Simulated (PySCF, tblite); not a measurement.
# C8H9B: geometry, infrared bands and NMR shifts

Aim: predict the infrared bands and NMR shifts of C8H9B (`B[C@@H]1C(C=C)=C[C@@H]1C#C`).

The runs use tblite 0.8.0 and PySCF 2.14.0, with density-fitted response routines of our own; the level of theory stands in each step. All values are computed, except where a source is named. Atoms are numbered from 0 throughout.

### 1 The starting structure

18 atoms, charge 0, multiplicity 1; geometry from: force field or distance geometry start.

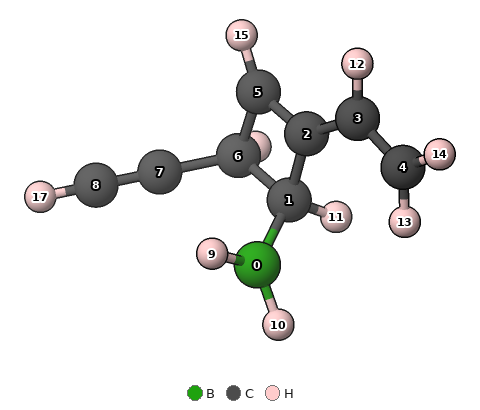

The starting geometry (boron green, carbon dark grey, hydrogen pink), atoms numbered.

### 2 Geometry optimisation with GFN2-xTB

Job settings and geometry (Å):

```
{"job": {"kind": "relax", "xc": "GFN2-xTB", "basis": "xTB"}, "charge": 0, "multiplicity": 1}
B      0.492000     1.616600    -0.461700
C      0.063100     0.114100    -0.847600
C     -0.747400    -0.535400     0.240100
C     -2.053500    -0.251000     0.860400
C     -2.827200     0.745100     0.478300
C      0.185700    -1.541100     0.390100
C      1.042800    -0.949800    -0.685900
C      2.385700    -0.594600    -0.159400
C      3.477400    -0.317000     0.259500
H      0.923800     1.869300     0.609600
H      0.402400     2.469700    -1.276500
H     -0.453700     0.058700    -1.819800
H     -2.393500    -0.900400     1.682400
H     -2.522700     1.400200    -0.340900
H     -3.781800     0.928100     0.956600
H      0.263600    -2.414800     1.036100
H      1.104700    -1.623300    -1.562200
H      4.430000    -0.068100     0.629000
```

Run with:

```bash
$ OMP_NUM_THREADS=1 python probes_run.py task.json out
```

The driver reads the jobs from task.json and runs them one after another.

Standard output:

```text
step      E/eV     max force
  0    -619.61867    4.106
  1    -619.92870    1.214
  2    -619.96529    0.576
  3    -619.98106    1.154
  4    -619.98786    1.061
  5    -620.00056    0.220
  6    -620.00528    0.147
  7    -620.00807    0.162
  8    -620.00953    0.116
  9    -620.01062    0.091
 10    -620.01139    0.088
 11    -620.01210    0.066
 12    -620.01273    0.063
 13    -620.01317    0.042
 14    -620.01344    0.039
 15    -620.01372    0.042
 16    -620.01404    0.047
 17    -620.01435    0.041
 18    -620.01465    0.043
 19    -620.01499    0.041
 20    -620.01544    0.057
 21    -620.01598    0.065
 22    -620.01655    0.058
 23    -620.01713    0.051
 24    -620.01777    0.061
 25    -620.01851    0.067
 26    -620.01924    0.064
 27    -620.01986    0.059
 28    -620.02046    0.069
 29    -620.02120    0.065
 30    -620.02198    0.067
 31    -620.02260    0.051
 32    -620.02301    0.041
 33    -620.02335    0.045
 34    -620.02373    0.051
 35    -620.02414    0.051
 36    -620.02448    0.047
 37    -620.02474    0.043
 38    -620.02501    0.045
 39    -620.02537    0.058
 40    -620.02580    0.065
 41    -620.02622    0.068
 42    -620.02659    0.050
 43    -620.02693    0.051
 44    -620.02725    0.052
 45    -620.02753    0.038
 46    -620.02773    0.037
 47    -620.02789    0.029
 48    -620.02804    0.029
 49    -620.02820    0.030
 50    -620.02835    0.043
 51    -620.02853    0.047
 52    -620.02876    0.038
 53    -620.02912    0.048
 54    -620.02947    0.049
 55    -620.02984    0.046
 56    -620.03009    0.038
 57    -620.03025    0.026
 58    -620.03036    0.029
 59    -620.03048    0.026
 60    -620.03059    0.024
 61    -620.03069    0.025
 62    -620.03079    0.021
 63    -620.03092    0.026
 64    -620.03106    0.031
 65    -620.03122    0.028
 66    -620.03136    0.028
 67    -620.03152    0.038
 68    -620.03175    0.046
 69    -620.03217    0.059
 70    -620.03254    0.050
 71    -620.03274    0.030
 72    -620.03284    0.017
 73    -620.03290    0.021
 74    -620.03297    0.024
 75    -620.03302    0.014
 76    -620.03306    0.017
 77    -620.03308    0.010
 78    -620.03311    0.015
 79    -620.03313    0.013
 80    -620.03315    0.012
 81    -620.03318    0.015
 82    -620.03322    0.016
 83    -620.03325    0.014
 84    -620.03328    0.013
 85    -620.03332    0.014
 86    -620.03336    0.016
 87    -620.03341    0.015
 88    -620.03346    0.013
 89    -620.03348    0.010
 90    -620.03351    0.012
 91    -620.03354    0.015
 92    -620.03357    0.015
 93    -620.03360    0.011
 94    -620.03362    0.011
 95    -620.03364    0.012
 96    -620.03367    0.012
 97    -620.03369    0.012
 98    -620.03371    0.008
```

Relaxation path: (not every step is listed)

```tsv
step	energy from step 0 (eV)	largest force (eV/Å)
0	0.0000	4.1060
1	-0.3100	1.2138
2	-0.3466	0.5763
3	-0.3624	1.1541
4	-0.3692	1.0607
5	-0.3819	0.2201
6	-0.3866	0.1474
7	-0.3894	0.1618
8	-0.3909	0.1161
16	-0.3954	0.0466
24	-0.3991	0.0608
32	-0.4043	0.0407
40	-0.4071	0.0648
48	-0.4094	0.0294
56	-0.4114	0.0378
64	-0.4124	0.0314
72	-0.4142	0.0173
80	-0.4145	0.0119
88	-0.4148	0.0127
93	-0.4149	0.0114
94	-0.4150	0.0108
95	-0.4150	0.0117
96	-0.4150	0.0122
97	-0.4150	0.0122
98	-0.4150	0.0077
```

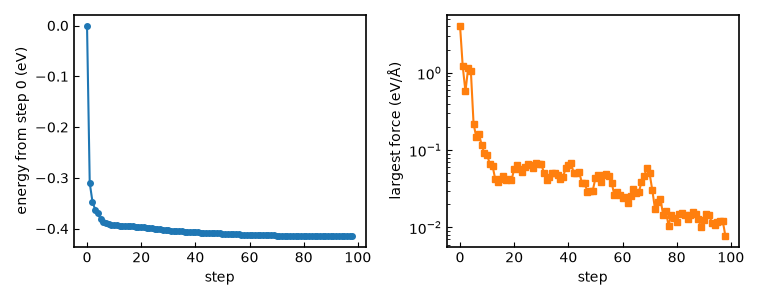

Energy and largest force along the relaxation.

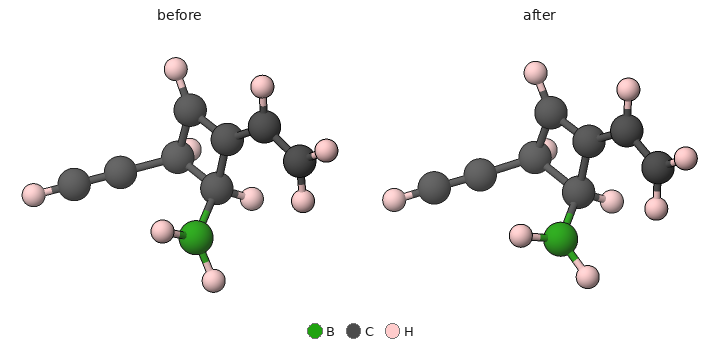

Before and after, at one scale.

Distances of close pairs at the start and the end, largest changes first:

```tsv
bond	before (Å)	after (Å)	change (Å)
C1–C6	1.455	1.575	+0.120
B0–C1	1.609	1.562	-0.047
C6–C7	1.486	1.441	-0.044
C2–C5	1.380	1.339	-0.041
C2–C3	1.474	1.435	-0.038
C1–C2	1.504	1.531	+0.027
C3–H12	1.101	1.084	-0.018
C5–H15	1.089	1.075	-0.015
```

The next job starts from the end point, and lists it.

### 3 Vibrational analysis with GFN2-xTB

Job settings and geometry (Å):

```
{"job": {"kind": "ir", "xc": "GFN2-xTB", "basis": "xTB"}, "charge": 0, "multiplicity": 1}
B      0.385489     1.597752    -0.463215
C      0.046130     0.127833    -0.869671
C     -0.764646    -0.576466     0.221773
C     -2.055463    -0.273315     0.771267
C     -2.752970     0.817242     0.469172
C      0.158108    -1.519878     0.450014
C      1.101292    -1.011835    -0.609140
C      2.415213    -0.623257    -0.162385
C      3.506838    -0.331088     0.233532
H      1.052551     1.799138     0.474630
H     -0.060264     2.496624    -1.065951
H     -0.419024     0.020355    -1.852174
H     -2.442487    -1.001689     1.474114
H     -2.367399     1.550057    -0.220508
H     -3.716657     1.019255     0.903782
H      0.245202    -2.342427     1.136288
H      1.195697    -1.681859    -1.470283
H      4.463630    -0.060122     0.567097
```

Standard output:

```text
mode    cm-1     km/mol
  1      50.7      0.06
  2      95.0      0.00
  3     132.6      0.14
  4     164.3      0.86
  5     167.3      0.41
  6     214.1      0.55
  7     228.7      0.85
  8     292.1      0.64
  9     392.4      1.53
 10     426.9      0.67
 11     475.1      0.77
 12     537.4      2.26
 13     626.7     18.84
 14     658.1     17.32
 15     676.4      3.65
 16     685.9      2.23
 17     763.8     20.43
 18     781.9      7.90
 19     822.2     89.44
 20     849.9     45.50
 21     880.0      9.05
 22     945.8     20.59
 23     981.6      2.70
 24     998.7     16.17
 25    1003.4     11.94
 26    1049.5      8.33
 27    1092.8      2.72
 28    1107.2      2.97
 29    1138.7      9.57
 30    1178.5      8.02
 31    1194.7     56.45
 32    1242.1      4.34
 33    1256.3     61.43
 34    1270.7      1.35
 35    1294.6      3.65
 36    1401.2      0.38
 37    1648.8      0.64
 38    1672.6      3.95
 39    2284.3     17.62
 40    2635.2    105.58
 41    2679.2    104.44
 42    2906.8     35.52
 43    2952.8     67.14
 44    3042.9     34.36
 45    3103.8     10.93
 46    3118.7     49.10
 47    3133.2     52.10
 48    3396.6      3.70
```

The strongest bands and the atoms that carry them (share of the mass-weighted mode):

```tsv
cm⁻¹	km/mol	atoms
822	89.4	H10 25 %, H9 22 %, B0 21 %, C6 15 %
1195	56.5	H10 36 %, H9 26 %, B0 18 %, H11 17 %
1256	61.4	C1 30 %, H11 27 %, C2 12 %
2635	105.6	H10 77 %, H9 18 %
2679	104.4	H9 75 %, H10 15 %, B0 10 %
2953	67.1	H11 92 %
3119	49.1	H15 91 %
3133	52.1	H14 59 %, H13 30 %
```

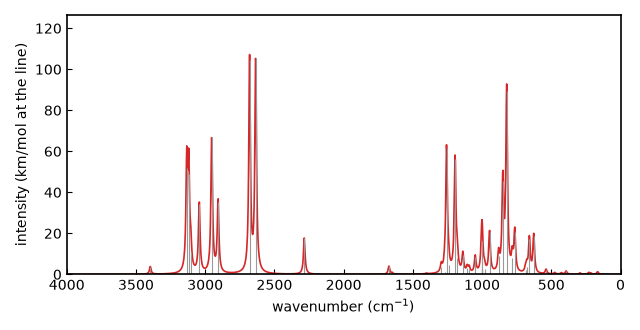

The infrared spectrum from these modes, unscaled. Lines are broadened to a width of 14 cm⁻¹ (Lorentzian).

### 4 Shielding tensors: PBE0/pcSseg-1

The job, as its differences from that of step 3:

```diff
@@ -1,2 +1,2 @@
-{"job": {"kind": "ir", "xc": "GFN2-xTB", "basis": "xTB"}, "charge": 0, "multiplicity": 1}
+{"job": {"kind": "nmr", "xc": "PBE0", "basis": "pcSseg-1"}, "charge": 0, "multiplicity": 1}
 B      0.385489     1.597752    -0.463215
```

Level: GIAO PBE0/pcSseg-1 NMR shielding, non-relativistic, gas phase.

Standard output:

```text
coarse grid: 15360 points
cycle   1  E = -334.3776137967  dE =  1.354e+00  |g| = 4.238e-01  |ddm| = 4.143e+00
cycle   2  E = -334.3911636892  dE = -1.355e-02  |g| = 3.724e-01  |ddm| = 9.823e-01
cycle   3  E = -334.4264678625  dE = -3.530e-02  |g| = 6.704e-02  |ddm| = 4.413e-01
cycle   4  E = -334.4268690339  dE = -4.012e-04  |g| = 5.414e-02  |ddm| = 1.089e-01
cycle   5  E = -334.4276048666  dE = -7.358e-04  |g| = 1.124e-02  |ddm| = 5.437e-02
cycle   6  E = -334.4276305796  dE = -2.571e-05  |g| = 4.346e-03  |ddm| = 1.245e-02
cycle   7  E = -334.4276350868  dE = -4.507e-06  |g| = 1.235e-03  |ddm| = 4.915e-03
final grid: 149224 points
cycle   8  E = -334.4833411534  dE = -4.906e-05  |g| = 7.568e-03  |ddm| = 6.015e-02
cycle   9  E = -334.4833384188  dE =  2.735e-06  |g| = 8.346e-03  |ddm| = 1.823e-02
cycle  10  E = -334.4833563557  dE = -1.794e-05  |g| = 1.658e-03  |ddm| = 1.017e-02
cycle  11  E = -334.4833570354  dE = -6.797e-07  |g| = 4.865e-04  |ddm| = 1.919e-03
cycle  12  E = -334.4833570904  dE = -5.504e-08  |g| = 1.799e-04  |ddm| = 5.299e-04
cycle  13  E = -334.4833570975  dE = -7.078e-09  |g| = 5.808e-05  |ddm| = 1.703e-04
cycle  14  E = -334.4833570983  dE = -7.689e-10  |g| = 1.955e-05  |ddm| = 6.480e-05
converged SCF energy = -334.4833570983

GIAO shielding tensors (ppm)
atom      isotropic    diamagn.    paramagn.     s11        s22        s33       span
  0 B       11.428     192.414    -180.986    -62.095    -33.063    129.442    191.536
  1 C      137.627     250.456    -112.829    106.163    145.862    160.857     54.694
  2 C       27.698     259.408    -231.711    -78.913     33.586    128.421    207.334
  3 C       46.250     251.343    -205.092    -66.329     47.191    157.889    224.219
  4 C       62.240     256.649    -194.409    -46.365     68.914    164.170    210.535
  5 C       45.945     251.435    -205.491    -47.847     44.964    140.717    188.565
  6 C      153.697     248.653     -94.956    135.611    149.941    175.538     39.926
  7 C       99.145     259.860    -160.715     -1.057      1.877    296.616    297.673
  8 C      107.648     259.235    -151.587     39.172     43.997    239.775    200.603
  9 H       23.708      30.218      -6.510     14.581     27.619     28.924     14.343
 10 H       23.448      30.330      -6.882     16.152     25.783     28.410     12.258
 11 H       27.872      31.774      -3.902     24.281     27.277     32.059      7.778
 12 H       25.028      29.752      -4.725     23.417     23.948     27.719      4.301
 13 H       26.691      32.856      -6.165     24.004     25.606     30.462      6.458
 14 H       26.331      27.690      -1.359     24.438     25.364     29.191      4.753
 15 H       25.218      33.302      -8.083     23.939     25.541     26.175      2.236
 16 H       27.976      27.753       0.223     22.901     27.622     33.405     10.503
 17 H       30.005      34.752      -4.747     25.040     25.330     39.645     14.605
```

Run time: 35 s. Hardware: 1 thread of Arm Neoverse V1, shared host; peak memory 0.87 GiB.

Shifts follow as δ = σ(reference) − σ, with reference shieldings (ppm) from runs at the same level and on the same kind of geometry: 1H TMS 31.72, 13C TMS 186.9, 11B BF3·OEt2 100.1. The references are single molecules in the gas phase. Atoms listed in one row are averaged.

```tsv
atoms	environment	σ (ppm)	δ (ppm)	δ scaled to CDCl3
C2	fully substituted alkene carbon	27.7	159.2	153.5
C5	alkene CH	45.9	141.0	135.7
C3	alkene CH	46.3	140.7	135.4
C4	terminal =CH2 carbon	62.2	124.7	119.8
C7	alkyne carbon	99.1	87.8	83.8
C8	terminal alkyne carbon	107.6	79.3	75.5
C1	allylic sp3 CH bonded to B	137.6	49.3	46.2
C6	allylic sp3 CH	153.7	33.2	30.5
H9, H10	hydrogen on a boron bonded to C	23.58	8.14	–
H12	hydrogen on an alkene CH	25.03	6.69	6.41
H15	hydrogen on an alkene CH	25.22	6.50	6.23
H14	hydrogen on a terminal =CH2 carbon	26.33	5.39	5.18
H13	hydrogen on a terminal =CH2 carbon	26.69	5.03	4.84
H11	hydrogen on an allylic sp3 CH bonded to B	27.87	3.84	3.73
H16	hydrogen on an allylic sp3 CH	27.98	3.74	3.63
H17	hydrogen on a terminal alkyne carbon	30.00	1.71	1.72
B0	boron bonded to C, 2 H	11.4	88.6	–
```

The scaled column applies a straight-line fit of computed shieldings to shifts measured in CDCl3 (root-mean-square error 0.16 ppm for H, 1.9 ppm for C).

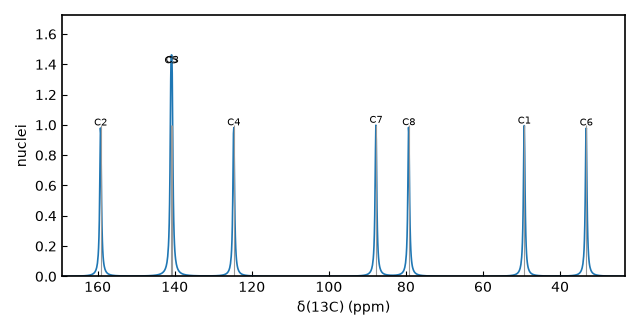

13C lines at the computed shifts, without couplings. Lines are broadened to a width of 0.50 ppm (Lorentzian).

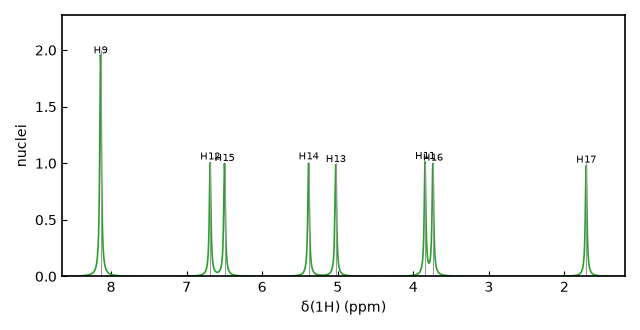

1H lines at the computed shifts, without couplings. Lines are broadened to a width of 0.03 ppm (Lorentzian).

Charges from the same density, by scheme (e):

```tsv
atoms	Mulliken	IAO	Hirshfeld	ESP fit
B0	0.24	0.06	0.15	0.29
C1	-0.36	-0.25	-0.09	-0.07
C2	-0.12	0.03	0.01	0.01
C3	-0.09	-0.15	-0.04	-0.14
C4	-0.14	-0.30	-0.09	-0.38
C5	-0.05	-0.15	-0.04	-0.26
C6	-0.18	-0.11	-0.01	0.08
C7	0.32	-0.03	-0.04	0.00
C8	-0.40	-0.25	-0.12	-0.46
```

IAO charges:

B0 0.06; C1 -0.25; C2 0.03; C3 -0.15; C4 -0.30; C5 -0.15; C6 -0.11; C7 -0.03; C8 -0.25; H9 0.02; H10 0.01; H11 0.14; H12 0.16; H13 0.15; H14 0.16; H15 0.15; H16 0.17; H17 0.20

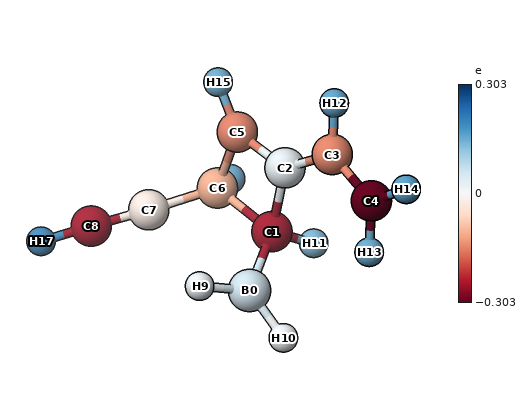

IAO charges, as colours on the atoms.

Mayer bond orders: B0–C1 0.95, C1–C2 0.98, C2–C3 1.10, C3–C4 1.90, C2–C5 1.69, C5–C6 1.04, C6–C7 0.97, C7–C8 2.51, C6–C1 0.99.

Ring of atoms C1, C2, C5, C6: NICS(0) -0.9, NICS(1) -1.8, NICS(1)zz -0.1 ppm (means of both faces).

### 5 What came out

```
                                                              quantity                                                   value
                             strongest single infrared mode (GFN2-xTB)                                   2635 cm⁻¹, 106 km/mol
                                          zero-point energy (GFN2-xTB)                                           85.3 kcal/mol
                                13C shifts against TMS (PBE0/pcSseg-1)  159.2, 141.0, 140.7, 124.7, 87.8, 79.3, 49.3, 33.2 ppm
1H shifts against TMS (PBE0/pcSseg-1, means over atoms taken as alike)      8.14, 6.69, 6.50, 5.39, 5.03, 3.84, 3.74, 1.71 ppm
                           11B shifts against BF3·OEt2 (PBE0/pcSseg-1)                                                88.6 ppm
```

Over 98 steps the energy fell by 0.415 eV; of the close pairs, C1–C6 changed most, 1.455 to 1.575 Å. All 48 modes are real, so the xTB geometry is a minimum. The strongest single mode, at 2635 cm⁻¹, moves mainly H10. Unscaled tight-binding wavenumbers are off by several per cent, some by more. Its intensities can rank the bands wrongly. At PBE0/pcSseg-1: The largest span, 298 ppm, is at C7, where the paramagnetic term is -161 ppm.
